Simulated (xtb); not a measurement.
## Calculation of the molecule and its ions of CH₇BOSi (part 2 of 2)

The same run, continued: CH₇BOSi; GFN1-xTB (xtb 6.7.1). The run did not end well.

Geometry of the input (Å):
```
C  -1.5253  0.1811  0.4236
B  -0.2552  -0.1812  -0.4534
O  -0.4227  -1.2032  -1.4614
Si 1.4828  0.4283  0.1396
H  -1.7064  1.2590  0.2825
H  -1.2231  -0.0142  1.4773
H  -2.4309  -0.3677  0.1366
H  0.3442  -1.8132  -1.4348
H  2.2523  1.0582  -0.9363
H  1.2528  1.3979  1.2155
H  2.2317  -0.7450  0.6107
```

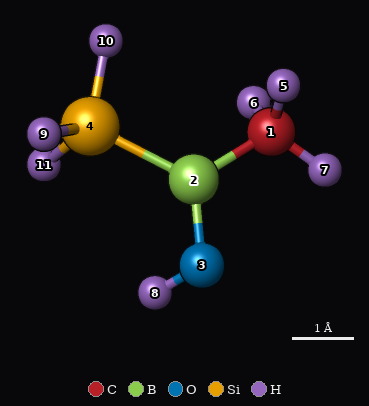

Fig. 1: The structure as given in the input (ball-and-stick view, seen on its broad side; atoms are numbered from 1 in the order of the input).

## What the program printed, continued
```
  60   -227.2055677 -0.194433E+02  0.723E+01    0.38       1.0  T
  61   -225.7477105  0.145786E+01  0.551E+01    0.67       1.0  T
  62   -213.9556271  0.117921E+02  0.102E+02    2.86       1.0  T
  63   -225.0701771 -0.111145E+02  0.349E+01    1.77       1.0  T
  64   -222.3470006  0.272318E+01  0.346E+01    0.43       1.0  T
  65   -136.4172779  0.859297E+02  0.389E+01    0.79       1.0  T
  66    -13.5478728  0.122869E+03  0.630E+00    0.89       1.0  T
  67   -212.1086483 -0.198561E+03  0.656E+01    1.06       1.0  T
  68   -209.0872366  0.302141E+01  0.506E+01    1.08       1.0  T
  69   -207.3500679  0.173717E+01  0.683E+01    5.19       1.0  T
  70   -206.2943801  0.105569E+01  0.536E+01    3.34       1.0  T
  71   -225.4077531 -0.191134E+02  0.377E+01    0.22       1.0  T
  72   -150.3883852  0.750194E+02  0.407E+01    0.93       1.0  T
  73   -227.3185924 -0.769302E+02  0.405E+01    0.32       1.0  T
  74   -217.2522108  0.100664E+02  0.635E+01    2.58       1.0  T
  75   -213.2470612  0.400515E+01  0.549E+01    3.37       1.0  T
  76   -214.7738174 -0.152676E+01  0.713E+01    1.90       1.0  T
  77   -223.1580121 -0.838419E+01  0.333E+01    0.46       1.0  T
  78   -223.7427463 -0.584734E+00  0.430E+01    1.44       1.0  T
  79   -220.9988418  0.274390E+01  0.463E+01    0.52       1.0  T
  80   -175.7791754  0.452197E+02  0.321E+01    0.93       1.0  T
  81   -222.4917815 -0.467126E+02  0.500E+01    0.37       1.0  T
  82   -220.1143528  0.237743E+01  0.492E+01    0.45       1.0  T
  83    -10.0230662  0.210091E+03  0.130E+01    0.80       1.0  T
  84   -207.4719569 -0.197449E+03  0.129E+02   22.76       1.0  T
  85   -224.3655184 -0.168936E+02  0.539E+01    2.70       1.0  T
  86    -21.3851658  0.202980E+03  0.143E+01    0.04       1.0  T
  87   -225.7489848 -0.204364E+03  0.322E+01    0.34       1.0  T
  88   -212.6500005  0.130990E+02  0.528E+01    1.35       1.0  T
  89   -210.1382927  0.251171E+01  0.606E+01    1.35       1.0  T
  90   -209.3792293  0.759063E+00  0.615E+01    1.74       1.0  T
  91   -206.4363687  0.294286E+01  0.514E+01    1.91       1.0  T
  92    -13.9569396  0.192479E+03  0.893E+00    0.13       1.0  T
  93   -205.9841512 -0.192027E+03  0.127E+02   57.46       1.0  T
  94   -225.6180874 -0.196339E+02  0.488E+01    1.28       1.0  T
  95   -226.7970553 -0.117897E+01  0.313E+01    0.22       1.0  T
  96   -220.1878489  0.660921E+01  0.340E+01    0.33       1.0  T
  97   -212.2812580  0.790659E+01  0.469E+01    0.41       1.0  T
  98    -13.1317027  0.199150E+03  0.117E+01    3.25       1.0  T
  99   -200.7256084 -0.187594E+03  0.473E+01    0.84       1.0  T
 100    -10.7160964  0.190010E+03  0.115E+01    0.51       1.0  T
 101   -206.1549891 -0.195439E+03  0.118E+02   41.22       1.0  T
 102   -227.5790852 -0.214241E+02  0.417E+01    0.30       1.0  T
 103     -7.6099723  0.219969E+03  0.123E+01    1.11       1.0  T
 104   -220.8779891 -0.213268E+03  0.504E+01    0.44       1.0  T
 105   -226.8420090 -0.596402E+01  0.329E+01    0.25       1.0  T
 106    -26.4566925  0.200385E+03  0.135E+01    0.02       1.0  T
 107   -221.4682267 -0.195012E+03  0.337E+01    0.24       1.0  T
 108   -201.1801292  0.202881E+02  0.459E+01    1.24       1.0  T
 109    -13.6402394  0.187540E+03  0.921E+00    3.56       1.0  T
 110   -202.8983131 -0.189258E+03  0.592E+01   15.76       1.0  T
 111   -219.9496165 -0.170513E+02  0.350E+01    0.50       1.0  T
 112   -205.4057597  0.145439E+02  0.518E+01    2.61       1.0  T
 113    -99.2729184  0.106133E+03  0.374E+01    0.33       1.0  T
 114   -227.3924455 -0.128120E+03  0.473E+01    1.29       1.0  T
 115   -227.1988203  0.193625E+00  0.341E+01    1.01       1.0  T
 116   -227.2924002 -0.935800E-01  0.333E+01    0.74       1.0  T
 117   -227.1744267  0.117974E+00  0.316E+01    0.17       1.0  T
 118   -223.7703186  0.340411E+01  0.328E+01    0.31       1.0  T
 119    -11.2638370  0.212506E+03  0.126E+01    2.17       1.0  T
 120    -10.8601916  0.403645E+00  0.116E+01    0.41       1.0  T
 121   -206.6221771 -0.195762E+03  0.870E+01   11.16       1.0  T
 122   -226.8514491 -0.202293E+02  0.335E+01    0.74       1.0  T
 123    -26.5467775  0.200305E+03  0.136E+01    0.04       1.0  T
 124   -226.4655960 -0.199919E+03  0.333E+01    0.61       1.0  T
 125    -28.3955835  0.198070E+03  0.135E+01    0.04       1.0  T
 126   -226.6523813 -0.198257E+03  0.331E+01    0.44       1.0  T
 127   -193.9900687  0.326623E+02  0.344E+01    0.30       1.0  T
 128    -12.9450925  0.181045E+03  0.971E+00    1.80       1.0  T
 129    -10.4019081  0.254318E+01  0.113E+01    0.34       1.0  T
 130   -153.9884726 -0.143587E+03  0.423E+01    0.91       1.0  T
 131   -226.7200951 -0.727316E+02  0.354E+01    0.87       1.0  T
 132   -226.5910522  0.129043E+00  0.339E+01    0.58       1.0  T
 133   -225.9547085  0.636344E+00  0.336E+01    0.37       1.0  T
 134   -219.0111138  0.694359E+01  0.345E+01    0.61       1.0  T
 135   -213.5490583  0.546206E+01  0.349E+01    0.63       1.0  T
 136   -216.7224502 -0.317339E+01  0.349E+01    0.55       1.0  T
 137   -219.2959495 -0.257350E+01  0.349E+01    0.51       1.0  T
 138   -220.3356664 -0.103972E+01  0.348E+01    0.51       1.0  T
 139   -220.3801090 -0.444427E-01  0.348E+01    0.51       1.0  T
 140   -218.9011430  0.147897E+01  0.349E+01    0.51       1.0  T
 141   -214.1986526  0.470249E+01  0.350E+01    0.48       1.0  T
 142   -203.2094155  0.109892E+02  0.348E+01    0.32       1.0  T
 143   -211.4667536 -0.825734E+01  0.346E+01    0.14       1.0  T
 144   -216.7077359 -0.524098E+01  0.344E+01    0.10       1.0  T
 145    -66.0830066  0.150625E+03  0.205E+01    0.33       1.0  T
 146   -226.5200852 -0.160437E+03  0.336E+01    0.35       1.0  T
 147    -14.8503531  0.211670E+03  0.579E+00    5.95       1.0  T
 148   -227.1987163 -0.212348E+03  0.419E+01    1.09       1.0  T
 149   -165.2135812  0.619851E+02  0.317E+01    0.19       1.0  T
 150   -213.1530363 -0.479395E+02  0.336E+01    0.31       1.0  T
 151   -211.4687414  0.168429E+01  0.334E+01    0.32       1.0  T
 152   -224.6123539 -0.131436E+02  0.338E+01    0.39       1.0  T
 153   -212.5674556  0.120449E+02  0.331E+01    0.82       1.0  T
 154   -217.9207203 -0.535326E+01  0.335E+01    0.40       1.0  T
 155   -213.7064061  0.421431E+01  0.330E+01    0.83       1.0  T
 156   -183.0960184  0.306104E+02  0.322E+01    2.66       1.0  T
 157    -17.1738134  0.165922E+03  0.757E+00    1.91       1.0  T
 158   -225.9238036 -0.208750E+03  0.390E+01    0.32       1.0  T
 159   -218.1541157  0.776969E+01  0.338E+01    0.32       1.0  T
 160    -15.8778997  0.202276E+03  0.681E+00    5.28       1.0  T
 161   -226.6497618 -0.210772E+03  0.345E+01    0.61       1.0  T
 162    -16.4955559  0.210154E+03  0.653E+00    5.80       1.0  T
 163   -225.9034218 -0.209408E+03  0.345E+01    0.42       1.0  T
 164    -17.5906710  0.208313E+03  0.745E+00    4.08       1.0  T
 165   -183.5674643 -0.165977E+03  0.333E+01    3.10       1.0  T
 166    -18.5008308  0.165067E+03  0.497E+00    5.20       1.0  T
 167    -17.2055371  0.129529E+01  0.517E+00    2.46       1.0  T
 168   -223.8113193 -0.206606E+03  0.342E+01    0.14       1.0  T
 169    -18.0286425  0.205783E+03  0.665E+00    6.06       1.0  T
 170   -199.0652077 -0.181037E+03  0.338E+01    3.03       1.0  T
 171    -88.6714478  0.110394E+03  0.361E+01    1.53       1.0  T
 172   -225.5967399 -0.136925E+03  0.356E+01    0.68       1.0  T
 173   -177.1337203  0.484630E+02  0.321E+01    2.86       1.0  T
 174    -17.3089061  0.159825E+03  0.784E+00    2.44       1.0  T
 175   -205.7898925 -0.188481E+03  0.340E+01    3.62       1.0  T
 176    -85.4215675  0.120368E+03  0.356E+01    2.28       1.0  T
 177   -210.1550890 -0.124734E+03  0.331E+01    3.61       1.0  T
 178    -69.7304354  0.140425E+03  0.329E+01    2.77       1.0  T
 179   -145.0507977 -0.753204E+02  0.313E+01   16.15       1.0  T
 180    -81.3573991  0.636934E+02  0.262E+01    2.97       1.0  T
 181   -198.3659981 -0.117009E+03  0.323E+01    4.61       1.0  T
 182    -18.0962376  0.180270E+03  0.737E+00    4.68       1.0  T
 183    -79.6350556 -0.615388E+02  0.267E+01    2.84       1.0  T
 184   -190.4917555 -0.110857E+03  0.325E+01   18.15       1.0  T
 185   -106.7934066  0.836983E+02  0.278E+01    1.81       1.0  T
 186   -205.5282886 -0.987349E+02  0.319E+01    4.01       1.0  T
 187    -18.2139081  0.187314E+03  0.606E+00    5.07       1.0  T
 188   -134.1495667 -0.115936E+03  0.306E+01   13.50       1.0  T
 189   -159.7325783 -0.255830E+02  0.311E+01   26.58       1.0  T
 190   -130.1546801  0.295779E+02  0.294E+01    6.79       1.0  T
 191   -144.5274061 -0.143727E+02  0.298E+01   19.00       1.0  T
 192   -145.1407489 -0.613343E+00  0.298E+01   19.63       1.0  T
 193   -125.0572082  0.200835E+02  0.291E+01    4.12       1.0  T
 194    -98.8415401  0.262157E+02  0.272E+01    2.18       1.0  T
 195    -97.8475660  0.993974E+00  0.278E+01    1.86       1.0  T
 196    -17.9704588  0.798771E+02  0.541E+00    4.43       1.0  T
 197    -18.8148199 -0.844361E+00  0.625E+00    5.01       1.0  T
 198    -17.6819718  0.113285E+01  0.956E+00    7.30       1.0  T
 199    -18.6920052 -0.101003E+01  0.427E+00    4.54       1.0  T
 200    -17.8837381  0.808267E+00  0.646E+00    7.25       1.0  T
 201    -54.1756313 -0.362919E+02  0.308E+01    1.03       1.0  T
 202    -17.4410328  0.367346E+02  0.948E+00    6.10       1.0  T
 203    -17.8649637 -0.423931E+00  0.791E+00    7.28       1.0  T
 204    -34.0386405 -0.161737E+02  0.263E+01    0.20       1.0  T
 205    -17.5323879  0.165063E+02  0.775E+00    5.51       1.0  T
 206    -18.7587404 -0.122635E+01  0.389E+00    3.01       1.0  T
 207    -18.2028579  0.555883E+00  0.588E+00    7.19       1.0  T
 208    -24.3361082 -0.613325E+01  0.225E+01    0.49       1.0  T
 209    -18.6247497  0.571136E+01  0.408E+00    5.99       1.0  T
 210    -22.4488320 -0.382408E+01  0.217E+01    0.34       1.0  T
 211    -18.3962112  0.405262E+01  0.570E+00    5.57       1.0  T
 212    -46.1723116 -0.277761E+02  0.300E+01    0.99       1.0  T
 213    -18.5925836  0.275797E+02  0.801E+00    2.00       1.0  T
 214    -17.8656596  0.726924E+00  0.821E+00    5.87       1.0  T
 215    -17.1392558  0.726404E+00  0.780E+00    0.02       1.0  T
 216    -17.8663107 -0.727055E+00  0.794E+00    6.07       1.0  T
 217    -18.5500277 -0.683717E+00  0.561E+00    2.56       1.0  T
 218    -18.2836203  0.266407E+00  0.643E+00    4.63       1.0  T
 219    -18.1737561  0.109864E+00  0.697E+00    4.90       1.0  T
 220    -18.3290213 -0.155265E+00  0.643E+00    4.32       1.0  T
 221    -18.2568602  0.721611E-01  0.661E+00    4.66       1.0  T
 222    -18.2506420  0.621825E-02  0.665E+00    4.65       1.0  T
 223    -18.2579622 -0.732019E-02  0.662E+00    4.62       1.0  T
 224    -18.2358079  0.221542E-01  0.668E+00    4.67       1.0  T
 225    -18.2168214  0.189865E-01  0.674E+00    4.85       1.0  T
 226    -18.1633623  0.534591E-01  0.695E+00    5.16       1.0  T
 227    -18.1980242 -0.346619E-01  0.683E+00    5.18       1.0  T
 228    -18.1345437  0.634805E-01  0.694E+00    6.06       1.0  T
 229    -18.1836469 -0.491032E-01  0.663E+00    6.79       1.0  T
 230    -18.1333307  0.503161E-01  0.602E+00    7.06       1.0  T
 231    -17.9029638  0.230367E+00  0.664E+00    6.94       1.0  T
 232    -18.1756416 -0.272678E+00  0.565E+00    6.86       1.0  T
 233    -18.5824317 -0.406790E+00  0.389E+00    6.50       1.0  T
 234    -18.7731981 -0.190766E+00  0.257E+00    6.13       1.0  T
 235    -18.6475784  0.125620E+00  0.299E+00    6.49       1.0  T
 236    -18.7380623 -0.904840E-01  0.245E+00    6.28       1.0  T
 237    -18.7372594  0.802972E-03  0.240E+00    6.30       1.0  T
 238    -18.7908699 -0.536105E-01  0.211E+00    6.15       1.0  T
 239    -18.7824636  0.840628E-02  0.221E+00    6.18       1.0  T
 240    -18.7782262  0.423739E-02  0.227E+00    6.19       1.0  T
 241    -18.7714283  0.679790E-02  0.233E+00    6.21       1.0  T
 242    -18.7819366 -0.105083E-01  0.227E+00    6.17       1.0  T
 243    -18.7787127  0.322391E-02  0.230E+00    6.19       1.0  T
 244    -18.7816707 -0.295795E-02  0.229E+00    6.17       1.0  T
 245    -18.7741655  0.750514E-02  0.233E+00    6.20       1.0  T
 246    -18.7787420 -0.457651E-02  0.230E+00    6.18       1.0  T
 247    -18.7732701  0.547188E-02  0.234E+00    6.20       1.0  T
 248    -18.7769476 -0.367750E-02  0.232E+00    6.19       1.0  T
 249    -18.7727536  0.419407E-02  0.234E+00    6.20       1.0  T
 250    -18.7735284 -0.774825E-03  0.233E+00    6.20       1.0  T
     SCC iter.                  ...        0 min,  0.315 sec
     gradient                   ...        0 min,  0.005 sec
------------------------------------------------------------------------
empirical EA shift (eV):    4.8455
delta SCC EA (eV):  124.9355
------------------------------------------------------------------------

------------------------------------------------------------------------
Calculation of global electrophilicity index (IP+EA)²/(8·(IP-EA))
Global electrophilicity index (eV):  -19.4403
------------------------------------------------------------------------
########################################################################
[ERROR] Program stopped due to fatal error
-3- Calculation terminated
-2- xtb_calculator_singlepoint: Electronic structure method terminated
-1- scf: Self consistent charge iterator did not converge
########################################################################
```

Timing: the xtb run behind this (11 atoms in its input) lasted 0.71 s of wall time on one thread of Intel Xeon Platinum 8259CL (Skylake/Cascade Lake). The host was shared with other jobs.
